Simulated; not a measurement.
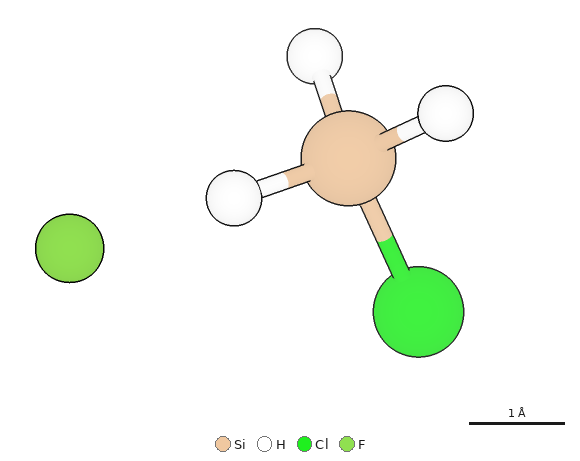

Starting structure of SiH₃ClF (multiplicity 2). A ball-and-stick model, seen at a tilt.

The run was meant to prepare an end point of a later path (reaction) calculation, from a guessed geometry; whether the relaxed structure still is that end point isn't judged here.

Method: UKS PBE0/def2-SVP.

The input:
```yaml
crystal:
  periodic: [false, false, false]
  atoms:
    - { symbol: Si, position_ang: [-0.006727, -0.012188, -0.074319] }
    - { symbol: H, position_ang: [-0.015772, -0.027564, 1.400386] }
    - { symbol: H, position_ang: [1.39957, -0.026034, -0.560462] }
    - { symbol: H, position_ang: [-0.721815, 1.198712, -0.560707] }
    - { symbol: Cl, position_ang: [-0.979636, -1.697508, -0.757187] }
    - { symbol: F, position_ang: [0.01028, 0.017882, 3.51059] }
magnetization:
  spin_polarized: true
  initial_magnetization: 1
basis:
  gaussian: { orbitals: def2-SVP }
hamiltonian:
  xc: pbe0
relax:
  f_tol: 0.03
  max_steps: 50
```

Run as
```bash
dft run input.yaml --threads 1 --pin off --max-ram 2048MiB --backend cpu --events-out ev --progress --plain --runs-dir out
```

**Where does the relaxation end?**

After 26 accepted moves (31 points after the start) the energy has fallen by 41.8 kcal/mol. The largest force component goes from 0.71 to 0.00083 eV/Å. The line search rejected the trial steps at points 9, 13, 17, 21, 24 of the run, counted from 0. The forces were under the threshold at step 27 (counted from 0), but the run went on from there. The largest move after the best rigid fit is that of H2, 1.51 Å. Largest moves by element: H 1.51 Å, F 1.30 Å, Cl 1.11 Å, Si 0.43 Å. Among the contacts that change: Si1–H2 1.475 → 3.086 Å, H2–F6 2.111 → 0.924 Å, Si1–Cl5 2.062 → 2.079 Å, Si1–H3 1.488 → 1.493 Å. New bonds form, among them: H2–F6 (2.11 → 0.92 Å). Bonds break, among them: Si1–H2 (1.47 → 3.09 Å).

The structure at the end:

```xyz
6

Si   -0.2162   -0.3750   -0.1540
H    -0.0296   -0.0513    2.9091
H     1.2722   -0.2697   -0.1906
H    -0.8692    0.9666   -0.1908
Cl   -0.8316   -1.4412   -1.8297
F     0.3602    0.6240    2.4142
```

After the run, drawn alike:

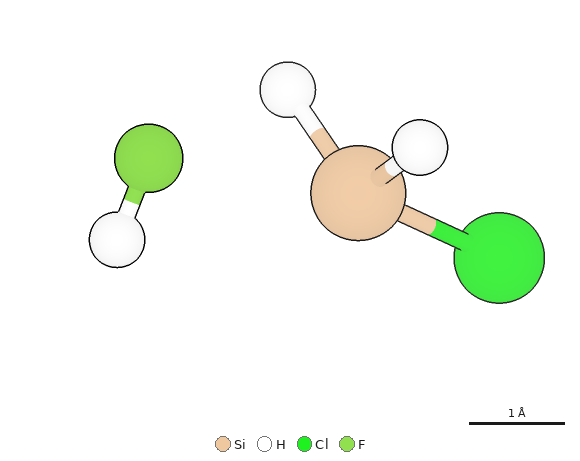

Run time: the PBE0/def2-SVP relaxation behind this (6 atoms in its input) took 1.9 min (wall time) on one thread of Arm Neoverse V1, with a peak memory of 0.17 GiB. The host was shared with other jobs. The program was a development build.
